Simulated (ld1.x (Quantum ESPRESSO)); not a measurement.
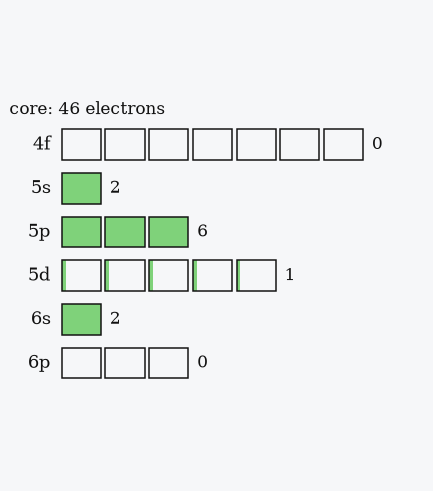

*The valence shells of the reference configuration: a box for each of the 2l + 1 orbitals, shaded by the share of the shell that is filled, with the electron count at the right.*

**Run report: La, pseudopotential generation**

- system: lanthanum (La, Z = 57), core [Kr] 4d10, reference valence 4f0 5s2 5p6 5d1 6s2 6p0, valence charge 11.
- method: PAW potential, PBEsol, non-relativistic, made with ld1.x (Quantum ESPRESSO) 7.5

## The input
```
 &input
   title='La', zed=57., rel=0, dft='PBESOL', iswitch=3,
   config='[Xe] 4f0 5d1 6s2 6p0',
   nld=4, rlderiv=3.05, eminld=-5.0, emaxld=5.0, deld=0.02
 /
 &inputp
   pseudotype=3, lpaw=.true., tm=.true., lloc=-1, rcloc=1.15,
   nlcc=.false.,
   which_augfun='BESSEL', rmatch_augfun=1.00,
   file_pseudopw='La.UPF', file_wfcaegen='ae.wfc', file_wfcncgen='nc.wfc', file_beta='beta', file_chi='chi', file_wfcusgen='us.wfc'
 /
8
5S  1  0   2.00   0.00  2.15  2.80  0.0
6S  2  0   2.00   0.00  2.15  2.80  0.0
5P  2  1   6.00   0.00  2.50  2.80  0.0
6P  3  1   0.00   0.00  2.50  2.80  0.0
5D  3  2   1.00   0.00  1.90  2.45  0.0
5D  3  2   0.00   1.15  1.90  2.45  0.0
4F  4  3   0.00   0.00  1.40  1.50  0.0
4F  4  3   0.00  -0.20  1.40  1.50  0.0
 &test
   configts(1)='4f0 5s2 5p6 5d1 6s2 6p0'
 /
```

Command:
```bash
ld1.x < La.in > La.out
```

## The program's output
```
     Program LD1 v.7.5
     --------------------------- All-electron run ----------------------------

     La

     atomic number is 57.00
     dft =PBESOL   lsd =0 sic =0 latt =0  beta=0.20 tr2=1.0E-14
     Exchange-correlation= PBESOL
                           (   1   4  10   8   0   0   0)
     mesh =1253 r(mesh) = 100.17801 a.u. xmin = -7.00 dx = 0.01250
     1 Ry =  13.60569312 eV

     n l     nl                  e(Ry)          e(Ha)          e(eV)
     1 0     1S 1( 2.00)     -2712.7203     -1356.3601    -36908.4393
     2 0     2S 1( 2.00)      -419.8283      -209.9142     -5712.0550
     2 1     2P 1( 6.00)      -396.6802      -198.3401     -5397.1085
     3 0     3S 1( 2.00)       -89.7569       -44.8784     -1221.2046
     3 1     3P 1( 6.00)       -79.7978       -39.8989     -1085.7046
     4 0     4S 1( 2.00)       -18.0280        -9.0140      -245.2840
     4 1     4P 1( 6.00)       -14.3469        -7.1735      -195.1999
     3 2     3D 1(10.00)       -61.2373       -30.6187      -833.1766
     5 0     5S 1( 2.00)        -2.6431        -1.3216       -35.9613
     5 1     5P 1( 6.00)        -1.6435        -0.8218       -22.3616
     4 2     4D 1(10.00)        -7.9107        -3.9554      -107.6308
     4 3     4F 1( 0.00)        -0.5785        -0.2892        -7.8707
     5 2     5D 1( 1.00)        -0.2748        -0.1374        -3.7388
     6 0     6S 1( 2.00)        -0.2571        -0.1285        -3.4976
     6 1     6P 1( 0.00)        -0.1052        -0.0526        -1.4313

     final scf error:  9.2E-15 reached in  30 iterations

     Etot =  -16440.628427 Ry,   -8220.314214 Ha, -223686.145131 eV

     Ekin =   16434.559049 Ry,    8217.279524 Ha,  223603.567029 eV
     Encl =  -38918.136781 Ry,  -19459.068390 Ha, -529508.225956 eV
     Eh   =    6429.891058 Ry,    3214.945529 Ha,   87483.124553 eV
     Exc  =    -386.941754 Ry,    -193.470877 Ha,   -5264.610758 eV

     normalization and overlap integrals

     s(1S/1S) =  1.000000  <r> =   0.0267  <r2> =    0.0009  r(max) =   0.0178
     s(2S/2S) =  1.000000  <r> =   0.1143  <r2> =    0.0153  r(max) =   0.0972
     s(2P/2P) =  1.000000  <r> =   0.0971  <r2> =    0.0115  r(max) =   0.0757
     s(3S/3S) =  1.000000  <r> =   0.2999  <r2> =    0.1026  r(max) =   0.2744
     s(3P/3P) =  1.000000  <r> =   0.2899  <r2> =    0.0972  r(max) =   0.2610
     s(4S/4S) =  1.000000  <r> =   0.6843  <r2> =    0.5278  r(max) =   0.6341
     s(4P/4P) =  1.000000  <r> =   0.7060  <r2> =    0.5661  r(max) =   0.6502
     s(3D/3D) =  1.000000  <r> =   0.2606  <r2> =    0.0800  r(max) =   0.2111
     s(5S/5S) =  1.000000  <r> =   1.6242  <r2> =    2.9613  r(max) =   1.4651
     s(5P/5P) =  1.000000  <r> =   1.8240  <r2> =    3.7668  r(max) =   1.5991
     s(4D/4D) =  1.000000  <r> =   0.7638  <r2> =    0.6759  r(max) =   0.6666
     s(4F/4F) =  1.000000  <r> =   1.0854  <r2> =    1.5331  r(max) =   0.7185
     s(5D/5D) =  1.000000  <r> =   2.8566  <r2> =    9.7746  r(max) =   2.1586
     s(6S/6S) =  1.000000  <r> =   4.5840  <r2> =   23.7125  r(max) =   3.9827
     s(6P/6P) =  1.000000  <r> =   5.9063  <r2> =   39.8254  r(max) =   4.9876

     ------------------------ End of All-electron run ------------------------

     --------------------- Generating PAW atomic setup --------------------

      Generating local potential from pseudized AE potential:
      Matching radius rcloc =   1.1500

      Local pseudo, rcloc= 1.141 Estimated cut-off energy=    18.88 Ry

      Computing core charge for PAW:

       r > 1.16 : true rho core
       r < 1.16 : rho core = a sin(br)/r    a=  13.87  b=   2.36

      Integrated core pseudo-charge :   8.53
      Wfc-us  5S rcutus= 2.807  Estimated cut-off energy=     7.18 Ry
      Wfc-us  6S rcutus= 2.807  Estimated cut-off energy=    14.56 Ry
      Wfc-us  5P rcutus= 2.807  Estimated cut-off energy=    10.85 Ry
      Wfc-us  6P rcutus= 2.807  Estimated cut-off energy=    19.90 Ry
      Wfc-us  5D rcutus= 2.477  Estimated cut-off energy=    18.38 Ry
      Wfc-us  5D rcutus= 2.477  Estimated cut-off energy=    23.97 Ry
      Wfc-us  4F rcutus= 1.502  Estimated cut-off energy=    70.10 Ry
      Wfc-us  4F rcutus= 1.502  Estimated cut-off energy=    73.51 Ry

     Required augmentation: BESSEL   radius:    1.000000
     Suggested rho cutoff for augmentation: 152.47 Ry

 %%%%%%%%%%%%%%%%%%%%%%%%%%%%%%%%%%%%%%%%%%%%%%%%%%%%%%%%%%%%%%%%%%%%%%%%%%%%%%
     Error in routine new_paw_hamiltonian (1):
     negative rho
 %%%%%%%%%%%%%%%%%%%%%%%%%%%%%%%%%%%%%%%%%%%%%%%%%%%%%%%%%%%%%%%%%%%%%%%%%%%%%%

     stopping ...
```

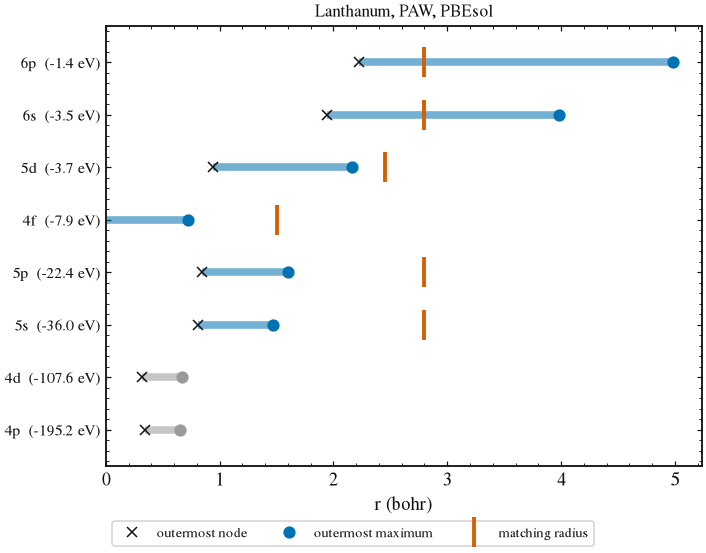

*Outer shells of the all-electron reference atom: each bar runs from the outermost node (or the nucleus) to the outermost maximum of u(r); the tick is the radius chosen for the pseudo-wave. Shells without a tick have no pseudo-wave of their own. Levels, nodes and maxima are from ld1.x, non-relativistic.*

- Radii against the shells: 5s: 2.80 bohr, outside the maximum; 5p: 2.80 bohr, outside the maximum; 4f: 1.50 bohr, outside the maximum; 5d: 2.45 bohr, outside the maximum; 6s: 2.80 bohr, between node and maximum; 6p: 2.80 bohr, between node and maximum.

## What the run reported

- outcome: ended with an error
- hardware: 1 CPU thread, shared host

## What went wrong

The generator stopped with the message “new_paw_hamiltonian: negative rho”. In words: the spherical valence density built from the smooth waves and the augmentation charge turned negative at some radius.

The run behind this lasted 0.16 s of wall time on one thread (processor not recorded).
